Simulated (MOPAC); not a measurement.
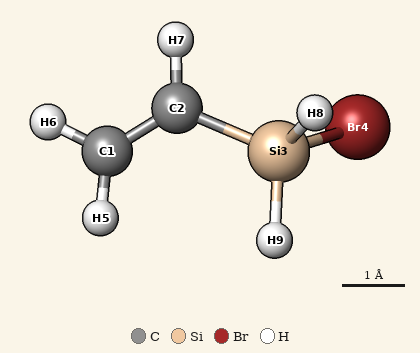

Figure 1. The structure (ball-and-stick view, seen at a tilt; atoms are numbered from 1 in the order of the input). Bond lengths as drawn: Br–Si 2.20 Å, C–C 1.33 Å, C–H 1.08 to 1.11 Å, C–Si 1.81 Å and H–Si 1.46 Å.

Single-point calculation of C2H5BrSi (charge +1)

System: C2H5BrSi, charge +1, multiplicity 2.
Method: PM7, unrestricted, dispersion built in (MOPAC 23.2.5).

The geometry was optimised with PM7.

Input file (run.mop):
```
UHF DISP CHARGE=1 DOUBLET 1SCF PM7 AUX(PRECISION=6) THREADS=1


C     -0.412035 1     1.482832 1    -0.230595 1
C      0.433220 1     0.452741 1    -0.285560 1
Si     0.156309 1    -1.178388 1     0.451202 1
Br    -0.018653 1    -2.673123 1    -1.157175 1
H     -1.368971 1     1.511097 1     0.278210 1
H     -0.203497 1     2.433516 1    -0.715230 1
H      1.387128 1     0.556546 1    -0.837143 1
H      1.284427 1    -1.514467 1     1.313495 1
H     -1.051008 1    -1.196495 1     1.267398 1
```

Launched with:
```bash
mopac run.mop
```

What the program printed:
```
MOPAC v23.2.5
PM7 CALCULATION RESULTS

 *  PM7        - The PM7 Hamiltonian to be used
 *  DOUBLET    - SPIN STATE DEFINED AS A DOUBLET
 *  UHF        - UNRESTRICTED HARTREE-FOCK CALCULATION
 *
 *
 *
 *                 CHARGE ON SYSTEM = +1
 *
 *
 *
 *  1SCF       - DO 1 SCF AND THEN STOP
 *  THREADS=1  - MULTI-THREADING NOT USED
 *  AUX        - OUTPUT AUXILIARY INFORMATION
 *  DISP       - PRINT DISPERSION AND HYDROGEN BOND ENERGIES
UHF DISP CHARGE=1 DOUBLET 1SCF PM7 AUX(PRECISION=6) THREADS=1

   ATOM   CHEMICAL          X               Y               Z
  NUMBER   SYMBOL      (ANGSTROMS)     (ANGSTROMS)     (ANGSTROMS)

     1       C         -0.41203500  *   1.48283200  *  -0.23059500  *
     2       C          0.43322000  *   0.45274100  *  -0.28556000  *
     3      Si          0.15630900  *  -1.17838800  *   0.45120200  *
     4      Br         -0.01865300  *  -2.67312300  *  -1.15717500  *
     5       H         -1.36897100  *   1.51109700  *   0.27821000  *
     6       H         -0.20349700  *   2.43351600  *  -0.71523000  *
     7       H          1.38712800  *   0.55654600  *  -0.83714300  *
     8       H          1.28442700  *  -1.51446700  *   1.31349500  *
     9       H         -1.05100800  *  -1.19649500  *   1.26739800  *

          CARTESIAN COORDINATES

    NO.       ATOM           X           Y           Z

     1         C         -0.4120      1.4828     -0.2306
     2         C          0.4332      0.4527     -0.2856
     3        Si          0.1563     -1.1784      0.4512
     4        Br         -0.0187     -2.6731     -1.1572
     5         H         -1.3690      1.5111      0.2782
     6         H         -0.2035      2.4335     -0.7152
     7         H          1.3871      0.5565     -0.8371
     8         H          1.2844     -1.5145      1.3135
     9         H         -1.0510     -1.1965      1.2674

           Empirical Formula: C2 H5 Si Br  =     9 atoms

      MOLECULAR POINT GROUP   :   C1

 DOUBLET STATE CALCULATION

          UHF CALCULATION, NO. OF ALPHA ELECTRONS =   12
                           NO. OF BETA  ELECTRONS =   11

 -------------------------------------------------------------------------------
 UHF DISP CHARGE=1 DOUBLET 1SCF PM7 AUX(PRECISION=6) THREADS=1

     1SCF WAS SPECIFIED, SO BFGS WAS NOT USED
     SCF FIELD WAS ACHIEVED

                              PM7 CALCULATION

          FINAL HEAT OF FORMATION =        213.57402 KCAL/MOL =     893.59369 KJ/MOL

          TOTAL ENERGY            =     -14475.51540 KCAL/MOL = ELECTRONIC ENERGY + CORE-CORE REPULSION
          ENERGY OF ATOMS         =      14689.56881 KCAL/MOL
                              SUM =        214.05341 KCAL/MOL
          DISPERSION ENERGY       =         -0.47940 KCAL/MOL
                              SUM =        213.57402 KCAL/MOL = FINAL HEAT OF FORMATION

          TOTAL ENERGY            =       -627.71776 EV
          ELECTRONIC ENERGY       =      -1859.84571 EV
          CORE-CORE REPULSION     =       1232.12795 EV
          COSMO AREA              =        132.73 SQUARE ANGSTROMS
          COSMO VOLUME            =        124.00 CUBIC ANGSTROMS

          IONIZATION POTENTIAL    =         15.379881 EV
          ALPHA SOMO LUMO (EV)    =        -15.430 -5.504
          BETA  SOMO LUMO (EV)    =        -15.380 -9.465
          NO. OF ALPHA ELECTRONS  =         12
          NO. OF BETA  ELECTRONS  =         11
          MOLECULAR WEIGHT        =        137.0510         POINT GROUP:  C1

          MOLECULAR DIMENSIONS (Angstroms)

            Atom       Atom       Distance
            H     6   Br     4     5.12906
            H     9    H     7     3.35673
            H     5    H     8     2.66487

          SCF CALCULATIONS        =          1

          WALL-CLOCK TIME         =      0.039 SECONDS
          COMPUTATION TIME        =      0.037 SECONDS

   ATOM   CHEMICAL          X               Y               Z
  NUMBER   SYMBOL      (ANGSTROMS)     (ANGSTROMS)     (ANGSTROMS)

     1       C         -0.41203500  *   1.48283200  *  -0.23059500  *
     2       C          0.43322000  *   0.45274100  *  -0.28556000  *
     3      Si          0.15630900  *  -1.17838800  *   0.45120200  *
     4      Br         -0.01865300  *  -2.67312300  *  -1.15717500  *
     5       H         -1.36897100  *   1.51109700  *   0.27821000  *
     6       H         -0.20349700  *   2.43351600  *  -0.71523000  *
     7       H          1.38712800  *   0.55654600  *  -0.83714300  *
     8       H          1.28442700  *  -1.51446700  *   1.31349500  *
     9       H         -1.05100800  *  -1.19649500  *   1.26739800  *

                             CARTESIAN COORDINATES

   1    C       -0.412035000     1.482832000    -0.230595000
   2    C        0.433220000     0.452741000    -0.285560000
   3   Si        0.156309000    -1.178388000     0.451202000
   4   Br       -0.018653000    -2.673123000    -1.157175000
   5    H       -1.368971000     1.511097000     0.278210000
   6    H       -0.203497000     2.433516000    -0.715230000
   7    H        1.387128000     0.556546000    -0.837143000
   8    H        1.284427000    -1.514467000     1.313495000
   9    H       -1.051008000    -1.196495000     1.267398000

           Empirical Formula: C2 H5 Si Br  =     9 atoms

      MOLECULAR POINT GROUP   :   C1

          ALPHA EIGENVALUES
 -32.21985 -31.04843 -25.03652 -21.96444 -20.17475 -19.01427 -18.42919 -17.94567
 -17.53353 -16.55819 -15.85639 -15.43022  -5.50407  -3.66958  -3.39103  -2.68708
   0.94912   1.30646   1.86415   1.93067   2.37399  15.47412  15.51046  16.33507
  16.49418  16.85254 227.54512 228.19577 228.55947 230.89723 230.91855

           BETA EIGENVALUES
 -32.11056 -30.00897 -24.93866 -21.83053 -20.10964 -18.82933 -18.21863 -17.89697
 -16.51875 -15.87397 -15.37988  -9.46452  -5.42319  -3.61522  -3.30000  -2.67124
   0.97064   1.31936   1.87514   1.93488   2.39212  15.47533  15.56618  16.36579
  16.49243  16.90907 231.36063 231.43549 232.43737 232.83128 233.12239

              NET ATOMIC CHARGES AND DIPOLE CONTRIBUTIONS

  ATOM NO.   TYPE          CHARGE      No. of ELECS.   s-Pop       p-Pop       d-Pop
    1          C          -0.085027        4.0850     1.11327     2.97175
    2          C          -0.383804        4.3838     1.08962     3.29418
    3         Si           0.119681        3.8803     0.88504     2.80018     0.19509
    4         Br           0.604975        6.3950     1.88095     4.51102     0.00305
    5          H           0.163041        0.8370     0.83696
    6          H           0.175995        0.8240     0.82401
    7          H           0.197734        0.8023     0.80227
    8          H           0.106224        0.8938     0.89378
    9          H           0.101181        0.8988     0.89882
 DIPOLE           X         Y         Z       TOTAL
 POINT-CHG.    -0.489     0.297     0.589     0.821
 HYBRID         0.087     0.213    -0.514     0.564
 SUM           -0.402     0.511     0.075     0.654

          ATOMIC ORBITAL ELECTRON POPULATIONS

     Atom    s        px        py        pz      x^2-y^2     xz        z^2       yz        xy
    1  C   1.11327   1.02996   1.04289   0.89891
    2  C   1.08962   1.12009   1.03128   1.14281
    3 Si   0.88504   1.15576   0.81503   0.82939   0.04182   0.04178   0.02001   0.06426   0.02722
    4 Br   1.88095   1.96696   1.22168   1.32239   0.00054   0.00042   0.00056   0.00126   0.00028
    5  H   0.83696
    6  H   0.82401
    7  H   0.80227
    8  H   0.89378
    9  H   0.89882

                    (SZ)    =    0.500000
                    (S**2)  =    0.752621

          ATOMIC ORBITAL SPIN POPULATIONS

    Atom   Total    s     px     py     pz   x^2-y^2  xz     z^2    yz     xy
         Atomic
    1  C  0.0178  0.000  0.001 -0.001  0.017
    2  C  0.0553  0.005  0.007  0.046 -0.003
    3 Si -0.0188 -0.003 -0.003 -0.013 -0.008  0.003  0.000  0.005 -0.001  0.000
    4 Br  0.9311  0.009  0.000  0.532  0.391 -0.000  0.000  0.000 -0.000  0.000
    5  H  0.0010  0.001
    6  H  0.0043  0.004
    7  H  0.0008  0.001
    8  H  0.0053  0.005
    9  H  0.0032  0.003

 *                    *
 * JOB ENDED NORMALLY *
 *                    *

 TOTAL JOB TIME:             0.05 SECONDS

 == MOPAC DONE ==
```

Results in brief:

- outcome: converged
- total energy: −23.068202 hartree
- dispersion energy: −0.000764 hartree
- heat of formation: 213.57 kcal/mol
- basis functions: 31
- ⟨S²⟩: 0.753
- hardware: 1 thread of Arm Neoverse N1, 98 GiB of memory available, shared host
- peak memory: 0.09 GiB

Remarks:

MOPAC's energies along a path are heats of formation.
